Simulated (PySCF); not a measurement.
# CH₈B₂N₂: core binding energies at several levels of theory, part 2 of 3

PySCF 2.14.0. Atoms count from 0.

## Step 5: X-ray photoelectron lines: PBE0, X2C

Job settings and geometry (Å):

```
{"job": {"kind": "xps", "xc": "PBE0"}, "charge": 0, "multiplicity": 1}
B     -2.358056    -0.373020    -0.082411
N     -1.288651    -0.567558    -0.965571
B      0.130904    -0.309023    -0.766703
N      0.631657     0.192025     0.433018
C      2.008504     0.479083     0.733571
H     -2.152322     0.064829     1.030594
H     -3.486242    -0.642194    -0.427511
H     -1.522865    -0.933514    -1.881932
H      0.895833    -0.536016    -1.678760
H     -0.019497     0.378986     1.188600
H      2.383582    -0.121271     1.580733
H      2.631227     0.246662    -0.141277
H      2.166887     1.542578     0.983934
```

Level: delta-SCF UKS PBE0, pcX-2 on the ionised atom, pcseg-1 elsewhere, spin-free X2C.

What it wrote:

```text
ground state, core basis on atom 0 (B), 141 functions
  cycle   1  E = -201.99547003  |g| = 3.58e-01
  cycle   2  E = -201.98918138  |g| = 4.16e-01
  cycle   3  E = -202.02773731  |g| = 6.27e-02
  cycle   4  E = -202.02861277  |g| = 1.63e-02
  cycle   5  E = -202.02867739  |g| = 4.80e-03
  cycle   6  E = -202.02868136  |g| = 2.03e-03
  cycle   7  E = -202.02868297  |g| = 2.91e-04
  E(ground) = -202.02846517 Eh
hole in B 1s of atom 0
  cycle   1  E = -194.44172942  |g| = 1.16e+00
  cycle   2  E = -193.01388045  |g| = 1.69e+00
  cycle   3  E = -194.63122323  |g| = 6.33e-01
  cycle   4  E = -194.82915182  |g| = 2.23e-01
  cycle   5  E = -194.85037135  |g| = 1.17e-01
  cycle   6  E = -194.85604469  |g| = 4.48e-02
  cycle   7  E = -194.85709041  |g| = 2.01e-02
  cycle   8  E = -194.85741907  |g| = 9.55e-03
  cycle   9  E = -194.85773431  |g| = 5.85e-03
  cycle  10  E = -194.85804532  |g| = 2.83e-03
  cycle  11  E = -194.85808522  |g| = 1.50e-03
  cycle  12  E = -194.85808684  |g| = 6.43e-04
  cycle  13  E = -194.85808703  |g| = 1.63e-04
  E(ion) = -194.85789855 Eh   <S^2> = 0.8943   hole on atom = 1.000   binding energy = 195.121 eV
ground state, core basis on atom 1 (N), 141 functions
  cycle   1  E = -202.04455153  |g| = 7.27e-02
  cycle   2  E = -202.04449824  |g| = 2.26e-02
  cycle   3  E = -202.04443871  |g| = 2.84e-02
  cycle   4  E = -202.04460614  |g| = 1.37e-03
  cycle   5  E = -202.04460731  |g| = 2.83e-04
  E(ground) = -202.04462716 Eh
hole in N 1s of atom 1
  cycle   1  E = -186.49090694  |g| = 1.87e+00
  cycle   2  E = -186.14676649  |g| = 1.87e+00
  cycle   3  E = -187.15361084  |g| = 3.12e-01
  cycle   4  E = -187.17202692  |g| = 1.99e-01
  cycle   5  E = -187.18965474  |g| = 2.88e-02
  cycle   6  E = -187.18998571  |g| = 4.66e-03
  cycle   7  E = -187.18999701  |g| = 2.01e-03
  cycle   8  E = -187.19000021  |g| = 6.96e-04
  cycle   9  E = -187.19000039  |g| = 2.36e-04
  E(ion) = -187.19000227 Eh   <S^2> = 0.7606   hole on atom = 1.000   binding energy = 404.215 eV
ground state, core basis on atom 2 (B), 141 functions
  cycle   1  E = -202.03008592  |g| = 5.02e-02
  cycle   2  E = -202.02997787  |g| = 3.33e-02
  cycle   3  E = -202.03012463  |g| = 2.01e-02
  cycle   4  E = -202.03021036  |g| = 2.65e-03
  cycle   5  E = -202.03021136  |g| = 4.28e-04
  E(ground) = -202.03004183 Eh
hole in B 1s of atom 2
  cycle   1  E = -194.43926186  |g| = 1.18e+00
  cycle   2  E = -193.93888107  |g| = 1.41e+00
  cycle   3  E = -194.77408416  |g| = 3.91e-01
  cycle   4  E = -194.82332362  |g| = 2.46e-01
  cycle   5  E = -194.85001768  |g| = 5.14e-02
  cycle   6  E = -194.85117050  |g| = 1.81e-02
  cycle   7  E = -194.85134616  |g| = 5.11e-03
  cycle   8  E = -194.85137891  |g| = 2.77e-03
  cycle   9  E = -194.85140467  |g| = 1.55e-03
  cycle  10  E = -194.85141582  |g| = 6.75e-04
  cycle  11  E = -194.85141681  |g| = 2.44e-04
  E(ion) = -194.85127865 Eh   <S^2> = 0.7813   hole on atom = 1.000   binding energy = 195.344 eV
ground state, core basis on atom 3 (N), 141 functions
  cycle   1  E = -202.04545886  |g| = 7.28e-02
  cycle   2  E = -202.04542011  |g| = 2.13e-02
  cycle   3  E = -202.04536765  |g| = 2.68e-02
  cycle   4  E = -202.04551476  |g| = 1.60e-03
  cycle   5  E = -202.04551553  |g| = 3.01e-04
  E(ground) = -202.04544267 Eh
hole in N 1s of atom 3
  cycle   1  E = -186.48604149  |g| = 1.88e+00
  cycle   2  E = -186.08938701  |g| = 1.92e+00
  cycle   3  E = -187.15286507  |g| = 2.99e-01
  cycle   4  E = -187.17727230  |g| = 1.37e-01
  cycle   5  E = -187.18520875  |g| = 3.37e-02
  cycle   6  E = -187.18566088  |g| = 4.63e-03
  cycle   7  E = -187.18567329  |g| = 1.92e-03
  cycle   8  E = -187.18567587  |g| = 5.65e-04
  cycle   9  E = -187.18567677  |g| = 1.86e-04
  E(ion) = -187.18568977 Eh   <S^2> = 0.7603   hole on atom = 1.000   binding energy = 404.354 eV
ground state, core basis on atom 4 (C), 141 functions
  cycle   1  E = -202.03399979  |g| = 6.03e-02
  cycle   2  E = -202.03392070  |g| = 2.87e-02
  cycle   3  E = -202.03395958  |g| = 2.50e-02
  cycle   4  E = -202.03408915  |g| = 2.83e-03
  cycle   5  E = -202.03409034  |g| = 2.48e-04
  E(ground) = -202.03385954 Eh
hole in C 1s of atom 4
  cycle   1  E = -190.78654041  |g| = 1.51e+00
  cycle   2  E = -190.49315139  |g| = 1.55e+00
  cycle   3  E = -191.30443716  |g| = 2.48e-01
  cycle   4  E = -191.32629860  |g| = 8.08e-02
  cycle   5  E = -191.32899906  |g| = 2.40e-02
  cycle   6  E = -191.32924598  |g| = 5.60e-03
  cycle   7  E = -191.32926286  |g| = 2.56e-03
  cycle   8  E = -191.32926768  |g| = 1.32e-03
  cycle   9  E = -191.32926938  |g| = 3.95e-04
  E(ion) = -191.32908886 Eh   <S^2> = 0.7630   hole on atom = 1.000   binding energy = 291.292 eV
```

It took 30 s on 1 thread of Arm Neoverse V2, shared host; peak memory 0.54 GiB.

The holes in one table. −ε is the ground-state orbital energy:

```tsv
hole	stands for	environment	ΔSCF (eV)	−ε (eV)	⟨S²⟩
B1s on B0	B0	boron bonded to N, 2 H	195.12 (doubtful)	184.4	0.894
N1s on N1	N1	nitrogen bonded to 2 B, H	404.21	391.4	0.761
B1s on B2	B2	boron bonded to 2 N, H	195.34	184.5	0.781
N1s on N3	N3	nitrogen bonded to C, B, H	404.35	391.5	0.760
C1s on C4	C4	methyl carbon bonded to N	291.29	279.1	0.763
```

Doubtful: the ion did not converge, its hole moved, or its ⟨S²⟩ is well above 0.75.

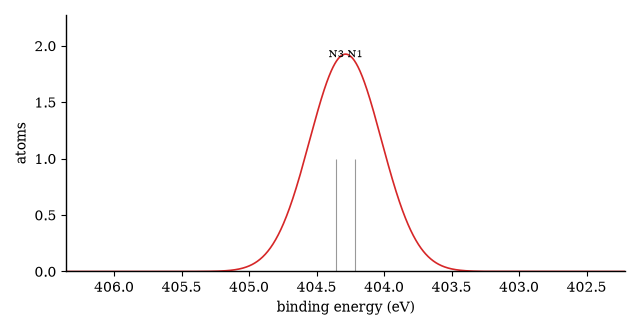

The N1s photoelectron lines, weighted by the number of atoms. Lines are broadened to a width of 0.60 eV (Gaussian).

## Step 6: Core holes by ΔSCF: PBE, X2C

The job, as its differences from that of step 5:

```diff
@@ -1,2 +1,2 @@
-{"job": {"kind": "xps", "xc": "PBE0"}, "charge": 0, "multiplicity": 1}
+{"job": {"kind": "xps", "xc": "PBE"}, "charge": 0, "multiplicity": 1}
 B     -2.358056    -0.373020    -0.082411
```

Level: delta-SCF UKS PBE, pcX-2 on the ionised atom, pcseg-1 elsewhere, spin-free X2C.

What it wrote:

```text
ground state, core basis on atom 0 (B), 141 functions
  cycle   1  E = -201.93352442  |g| = 4.88e-01
  cycle   2  E = -201.84376553  |g| = 7.95e-01
  cycle   3  E = -201.99364831  |g| = 1.43e-01
  cycle   4  E = -201.99900015  |g| = 2.74e-02
  cycle   5  E = -201.99917381  |g| = 9.32e-03
  cycle   6  E = -201.99919049  |g| = 5.22e-03
  cycle   7  E = -201.99919573  |g| = 1.43e-03
  cycle   8  E = -201.99919659  |g| = 1.65e-04
  E(ground) = -201.99892861 Eh
hole in B 1s of atom 0
  cycle   1  E = -194.42437846  |g| = 1.17e+00
  cycle   2  E = -192.46464985  |g| = 1.97e+00
  cycle   3  E = -194.56145413  |g| = 7.14e-01
  cycle   4  E = -194.78091467  |g| = 3.81e-01
  cycle   5  E = -194.82765812  |g| = 1.98e-01
  cycle   6  E = -194.84455902  |g| = 8.53e-02
  cycle   7  E = -194.84790759  |g| = 2.58e-02
  cycle   8  E = -194.84831188  |g| = 7.37e-03
  cycle   9  E = -194.84839978  |g| = 4.37e-03
  cycle  10  E = -194.84844138  |g| = 1.54e-03
  cycle  11  E = -194.84844429  |g| = 5.60e-04
  cycle  12  E = -194.84844505  |g| = 1.99e-04
  E(ion) = -194.84820595 Eh   <S^2> = 0.8734   hole on atom = 1.000   binding energy = 194.581 eV
ground state, core basis on atom 1 (N), 141 functions
  cycle   1  E = -202.01422236  |g| = 9.14e-02
  cycle   2  E = -202.01390940  |g| = 4.40e-02
  cycle   3  E = -202.01344320  |g| = 6.44e-02
  cycle   4  E = -202.01432316  |g| = 6.25e-03
  cycle   5  E = -202.01433396  |g| = 9.84e-04
  cycle   6  E = -202.01433496  |g| = 3.11e-04
  E(ground) = -202.01435866 Eh
hole in N 1s of atom 1
  cycle   1  E = -186.46995089  |g| = 1.88e+00
  cycle   2  E = -185.49849744  |g| = 2.31e+00
  cycle   3  E = -187.05851194  |g| = 5.11e-01
  cycle   4  E = -187.03193075  |g| = 5.29e-01
  cycle   5  E = -187.16728000  |g| = 7.71e-02
  cycle   6  E = -187.16982351  |g| = 1.74e-02
  cycle   7  E = -187.16995725  |g| = 6.18e-03
  cycle   8  E = -187.16997451  |g| = 1.34e-03
  cycle   9  E = -187.16997583  |g| = 2.82e-04
  E(ion) = -187.16997405 Eh   <S^2> = 0.7588   hole on atom = 1.000   binding energy = 403.936 eV
ground state, core basis on atom 2 (B), 141 functions
  cycle   1  E = -202.00050662  |g| = 6.06e-02
  cycle   2  E = -202.00011282  |g| = 4.97e-02
  cycle   3  E = -202.00031135  |g| = 3.90e-02
  cycle   4  E = -202.00064156  |g| = 6.53e-03
  cycle   5  E = -202.00065174  |g| = 1.46e-03
  cycle   6  E = -202.00065372  |g| = 3.00e-04
  E(ground) = -202.00044143 Eh
hole in B 1s of atom 2
  cycle   1  E = -194.42157356  |g| = 1.19e+00
  cycle   2  E = -193.08894009  |g| = 1.90e+00
  cycle   3  E = -194.69841866  |g| = 5.01e-01
  cycle   4  E = -194.69818892  |g| = 5.35e-01
  cycle   5  E = -194.83357644  |g| = 1.14e-01
  cycle   6  E = -194.83942444  |g| = 3.37e-02
  cycle   7  E = -194.83998070  |g| = 7.24e-03
  cycle   8  E = -194.84000485  |g| = 3.95e-03
  cycle   9  E = -194.84001281  |g| = 1.20e-03
  cycle  10  E = -194.84001393  |g| = 6.91e-04
  cycle  11  E = -194.84001474  |g| = 2.06e-04
  E(ion) = -194.83983628 Eh   <S^2> = 0.7734   hole on atom = 1.000   binding energy = 194.850 eV
ground state, core basis on atom 3 (N), 141 functions
  cycle   1  E = -202.01520114  |g| = 9.16e-02
  cycle   2  E = -202.01492454  |g| = 4.20e-02
  cycle   3  E = -202.01450120  |g| = 6.15e-02
  cycle   4  E = -202.01530139  |g| = 6.12e-03
  cycle   5  E = -202.01531283  |g| = 1.14e-03
  cycle   6  E = -202.01531247  |g| = 3.41e-04
  E(ground) = -202.01521576 Eh
hole in N 1s of atom 3
  cycle   1  E = -186.46417022  |g| = 1.89e+00
  cycle   2  E = -185.05388975  |g| = 2.51e+00
  cycle   3  E = -187.06240941  |g| = 4.61e-01
  cycle   4  E = -187.08641904  |g| = 3.96e-01
  cycle   5  E = -187.16009634  |g| = 1.11e-01
  cycle   6  E = -187.16499780  |g| = 2.54e-02
  cycle   7  E = -187.16535241  |g| = 6.49e-03
  cycle   8  E = -187.16537558  |g| = 1.31e-03
  cycle   9  E = -187.16537640  |g| = 3.23e-04
  E(ion) = -187.16538652 Eh   <S^2> = 0.7584   hole on atom = 1.000   binding energy = 404.084 eV
ground state, core basis on atom 4 (C), 141 functions
  cycle   1  E = -202.00435512  |g| = 7.42e-02
  cycle   2  E = -202.00408835  |g| = 4.17e-02
  cycle   3  E = -202.00392434  |g| = 4.95e-02
  cycle   4  E = -202.00444611  |g| = 8.17e-03
  cycle   5  E = -202.00446197  |g| = 8.00e-04
  cycle   6  E = -202.00446081  |g| = 3.45e-04
  E(ground) = -202.00415274 Eh
hole in C 1s of atom 4
  cycle   1  E = -190.76817763  |g| = 1.52e+00
  cycle   2  E = -187.43541595  |g| = 2.60e+00
  cycle   3  E = -190.10105923  |g| = 1.34e+00
  cycle   4  E = -191.23279744  |g| = 4.36e-01
  cycle   5  E = -191.29796125  |g| = 1.90e-01
  cycle   6  E = -191.31137909  |g| = 5.35e-02
  cycle   7  E = -191.31307449  |g| = 9.28e-03
  cycle   8  E = -191.31311177  |g| = 3.98e-03
  cycle   9  E = -191.31311919  |g| = 1.51e-03
  cycle  10  E = -191.31311920  |g| = 5.23e-04
  cycle  11  E = -191.31312050  |g| = 1.28e-04
  E(ion) = -191.31287493 Eh   <S^2> = 0.7606   hole on atom = 1.000   binding energy = 290.924 eV
```

Wall time 17 s (1 thread of Arm Neoverse V2, shared host); peak memory 0.54 GiB.

The holes in one table. −ε is the ground-state orbital energy:

```tsv
hole	stands for	environment	ΔSCF (eV)	−ε (eV)	⟨S²⟩
B1s on B0	B0	boron bonded to N, 2 H	194.58 (doubtful)	176.7	0.873
N1s on N1	N1	nitrogen bonded to 2 B, H	403.94	380.6	0.759
B1s on B2	B2	boron bonded to 2 N, H	194.85	176.9	0.773
N1s on N3	N3	nitrogen bonded to C, B, H	404.08	380.7	0.758
C1s on C4	C4	methyl carbon bonded to N	290.92	269.9	0.761
```

Doubtful: the ion did not converge, its hole moved, or its ⟨S²⟩ is well above 0.75.

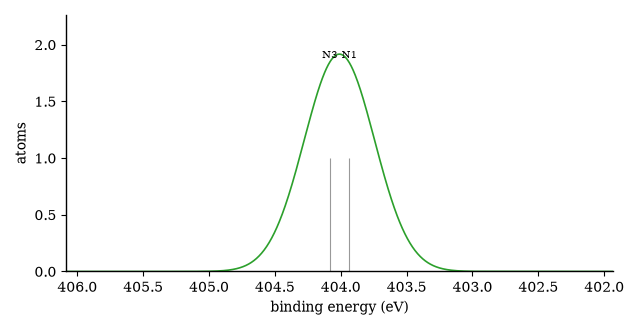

The N1s photoelectron lines, weighted by the number of atoms. Lines are broadened to a width of 0.60 eV (Gaussian).

## Step 7: Core holes by ΔSCF: HF, X2C

The job, as its differences from that of step 6:

```diff
@@ -1,2 +1,2 @@
-{"job": {"kind": "xps", "xc": "PBE"}, "charge": 0, "multiplicity": 1}
+{"job": {"kind": "xps", "xc": "HF"}, "charge": 0, "multiplicity": 1}
 B     -2.358056    -0.373020    -0.082411
```

Level: delta-SCF UKS HF, pcX-2 on the ionised atom, pcseg-1 elsewhere, spin-free X2C.

What it wrote:

```text
ground state, core basis on atom 0 (B), 141 functions
  cycle   1  E = -200.88777243  |g| = 3.95e-01
  cycle   2  E = -200.94226603  |g| = 1.14e-01
  cycle   3  E = -200.94635498  |g| = 4.75e-02
  cycle   4  E = -200.94696976  |g| = 7.29e-03
  cycle   5  E = -200.94698504  |g| = 2.33e-03
  cycle   6  E = -200.94698686  |g| = 5.14e-04
  cycle   7  E = -200.94698702  |g| = 1.49e-04
  E(ground) = -200.94698702 Eh
hole in B 1s of atom 0
  cycle   1  E = -193.35127695  |g| = 1.14e+00
  cycle   2  E = -193.63698209  |g| = 5.01e-01
  cycle   3  E = -193.73823001  |g| = 1.46e-01
  cycle   4  E = -193.74783629  |g| = 4.05e-02
  cycle   5  E = -193.74902561  |g| = 1.76e-02
  cycle   6  E = -193.74987152  |g| = 1.51e-02
  cycle   7  E = -193.75080155  |g| = 1.41e-02
  cycle   8  E = -193.75169774  |g| = 1.38e-02
  cycle   9  E = -193.75279936  |g| = 1.36e-02
  cycle  10  E = -193.75537251  |g| = 1.22e-02
  cycle  11  E = -193.75743900  |g| = 6.27e-03
  cycle  12  E = -193.75656339  |g| = 9.63e-03
  cycle  13  E = -193.75760263  |g| = 4.79e-03
  cycle  14  E = -193.75756235  |g| = 3.70e-03
  cycle  15  E = -193.75767256  |g| = 1.94e-03
  cycle  16  E = -193.75769545  |g| = 8.55e-04
  cycle  17  E = -193.75768331  |g| = 1.60e-03
  cycle  18  E = -193.75769850  |g| = 6.37e-04
  cycle  19  E = -193.75770005  |g| = 3.03e-04
  E(ion) = -193.75770005 Eh   <S^2> = 1.2158   hole on atom = 1.000   binding energy = 195.630 eV
ground state, core basis on atom 1 (N), 141 functions
  cycle   1  E = -200.96478744  |g| = 2.89e-02
  cycle   2  E = -200.96484935  |g| = 4.02e-03
  cycle   3  E = -200.96485242  |g| = 2.44e-03
  cycle   4  E = -200.96485355  |g| = 2.99e-04
  E(ground) = -200.96485355 Eh
hole in N 1s of atom 1
  cycle   1  E = -185.41513262  |g| = 1.85e+00
  cycle   2  E = -185.84390087  |g| = 1.00e+00
  cycle   3  E = -186.10688629  |g| = 1.07e-01
  cycle   4  E = -186.11093993  |g| = 2.50e-02
  cycle   5  E = -186.11140310  |g| = 1.48e-02
  cycle   6  E = -186.11166598  |g| = 5.96e-03
  cycle   7  E = -186.11172349  |g| = 1.81e-03
  cycle   8  E = -186.11172857  |g| = 5.65e-04
  cycle   9  E = -186.11172902  |g| = 2.05e-04
  E(ion) = -186.11172902 Eh   <S^2> = 0.7747   hole on atom = 1.000   binding energy = 404.174 eV
ground state, core basis on atom 2 (B), 141 functions
  cycle   1  E = -200.94857155  |g| = 2.83e-02
  cycle   2  E = -200.94868410  |g| = 9.17e-03
  cycle   3  E = -200.94869997  |g| = 3.47e-03
  cycle   4  E = -200.94870266  |g| = 3.95e-04
  E(ground) = -200.94870266 Eh
hole in B 1s of atom 2
  cycle   1  E = -193.34909319  |g| = 1.16e+00
  cycle   2  E = -193.63471338  |g| = 5.07e-01
  cycle   3  E = -193.73716623  |g| = 1.28e-01
  cycle   4  E = -193.74430053  |g| = 3.31e-02
  cycle   5  E = -193.74503328  |g| = 1.48e-02
  cycle   6  E = -193.74548502  |g| = 1.12e-02
  cycle   7  E = -193.74591833  |g| = 8.64e-03
  cycle   8  E = -193.74630386  |g| = 7.27e-03
  cycle   9  E = -193.74672416  |g| = 6.11e-03
  cycle  10  E = -193.74721012  |g| = 4.63e-03
  cycle  11  E = -193.74749627  |g| = 2.85e-03
  cycle  12  E = -193.74753853  |g| = 1.17e-03
  cycle  13  E = -193.74755434  |g| = 5.76e-04
  cycle  14  E = -193.74755480  |g| = 1.70e-04
  E(ion) = -193.74755480 Eh   <S^2> = 0.9342   hole on atom = 1.000   binding energy = 195.953 eV
ground state, core basis on atom 3 (N), 141 functions
  cycle   1  E = -200.96560152  |g| = 2.98e-02
  cycle   2  E = -200.96567979  |g| = 4.95e-03
  cycle   3  E = -200.96568422  |g| = 2.82e-03
  cycle   4  E = -200.96568582  |g| = 3.01e-04
  E(ground) = -200.96568582 Eh
hole in N 1s of atom 3
  cycle   1  E = -185.41292970  |g| = 1.85e+00
  cycle   2  E = -185.83557811  |g| = 1.01e+00
  cycle   3  E = -186.10423005  |g| = 1.10e-01
  cycle   4  E = -186.10857543  |g| = 2.39e-02
  cycle   5  E = -186.10904554  |g| = 1.42e-02
  cycle   6  E = -186.10928327  |g| = 6.22e-03
  cycle   7  E = -186.10934403  |g| = 2.00e-03
  cycle   8  E = -186.10935015  |g| = 6.56e-04
  cycle   9  E = -186.10935077  |g| = 2.17e-04
  E(ion) = -186.10935077 Eh   <S^2> = 0.7748   hole on atom = 1.000   binding energy = 404.261 eV
ground state, core basis on atom 4 (C), 141 functions
  cycle   1  E = -200.95240329  |g| = 2.65e-02
  cycle   2  E = -200.95246638  |g| = 7.85e-03
  cycle   3  E = -200.95247763  |g| = 3.11e-03
  cycle   4  E = -200.95247966  |g| = 3.21e-04
  E(ground) = -200.95247966 Eh
hole in C 1s of atom 4
  cycle   1  E = -189.69304256  |g| = 1.49e+00
  cycle   2  E = -190.05671049  |g| = 7.32e-01
  cycle   3  E = -190.22899312  |g| = 1.04e-01
  cycle   4  E = -190.23353317  |g| = 2.42e-02
  cycle   5  E = -190.23410633  |g| = 1.60e-02
  cycle   6  E = -190.23455934  |g| = 8.76e-03
  cycle   7  E = -190.23475864  |g| = 2.62e-03
  cycle   8  E = -190.23477450  |g| = 7.38e-04
  cycle   9  E = -190.23477541  |g| = 2.36e-04
  E(ion) = -190.23477541 Eh   <S^2> = 0.7879   hole on atom = 1.000   binding energy = 291.644 eV
```

Wall time 17 s (1 thread of Arm Neoverse V2, shared host); peak memory 0.54 GiB.

Binding energies by hole, beside the orbital energy of the ground state; the difference holds orbital relaxation and, for a density functional, its self-interaction error:

```tsv
hole	stands for	environment	ΔSCF (eV)	−ε (eV)	⟨S²⟩
B1s on B0	B0	boron bonded to N, 2 H	195.63 (doubtful)	206.7	1.216
N1s on N1	N1	nitrogen bonded to 2 B, H	404.17	423.1	0.775
B1s on B2	B2	boron bonded to 2 N, H	195.95 (doubtful)	206.8	0.934
N1s on N3	N3	nitrogen bonded to C, B, H	404.26	423.2	0.775
C1s on C4	C4	methyl carbon bonded to N	291.64	306.4	0.788
```

Doubtful: the ion did not converge, its hole moved, or its ⟨S²⟩ is well above 0.75.

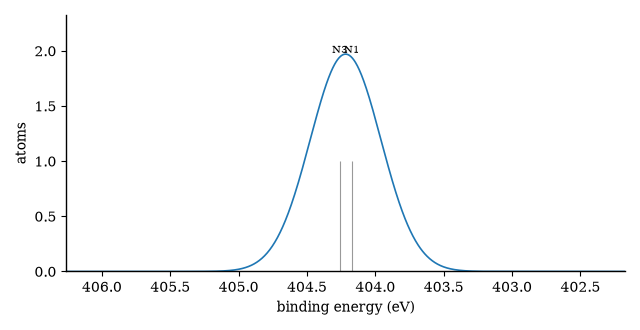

The N1s photoelectron lines, weighted by the number of atoms. Lines are broadened to a width of 0.60 eV (Gaussian).

(Part 2 of 3 ends here.)
